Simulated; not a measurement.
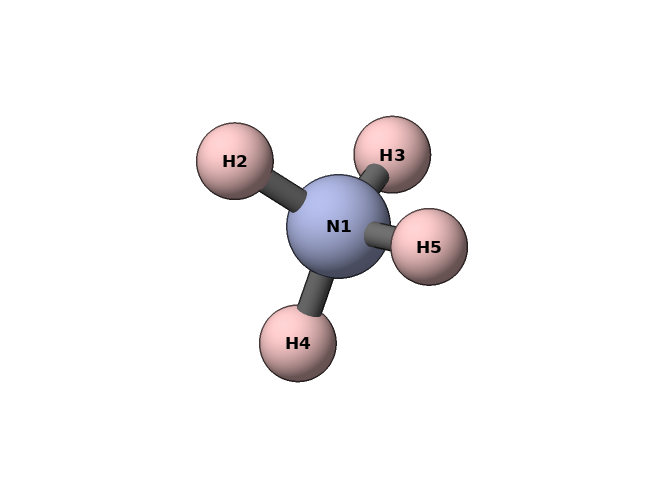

The questions are on Mulliken charges. State: charge +1, singlet. The geometry was computed by an optimisation with PBE0-D4/def2-TZVP. No frequency run is at hand to confirm it as a minimum. Level of theory: RKS PBE0-D4/def2-TZVP.

List the Mulliken charges.

```csv
atom,value (e)
N1,−0.42
H2,0.35
H3,0.35
H4,0.35
H5,0.35
```

Mulliken values depend strongly on the basis set and can even reverse the polarity of a bond.

Cost: the PBE0-D4/def2-TZVP relaxation behind this (5 atoms in its input) took 0.7 s of wall time on 2 threads of AMD EPYC 9R45. The host was shared, and the program was a development build.
